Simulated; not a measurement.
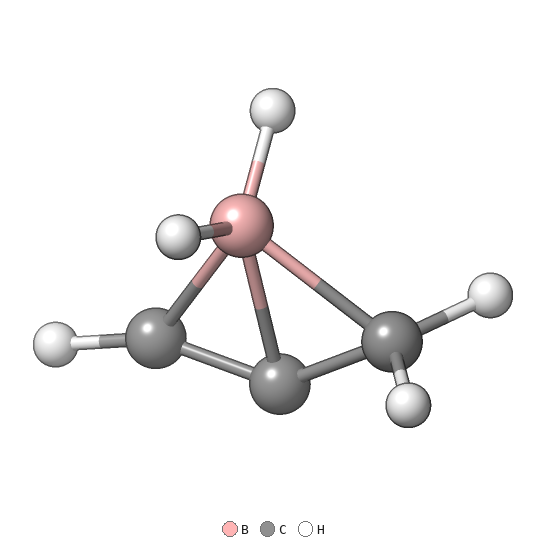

The geometry was computed by an optimisation with PBE0-D4/def2-TZVP. No frequency run is at hand to confirm it as a minimum. Method: RKS PBE0-D4/def2-TZVPP.

What does the calculation give?

The species is C₃H₅B.
- HOMO energy (Kohn–Sham orbital): −7.80 eV
- LUMO energy (Kohn–Sham orbital): −0.56 eV
- HOMO–LUMO gap: 7.24 eV
- dispersion correction: −11.7 kJ/mol

The PBE0-D4/def2-TZVPP run behind this (9 atoms in its input) needed 2.7 s of wall time on 2 threads of Arm Neoverse V2. The host was shared, so the time is rough. The program was a development build.
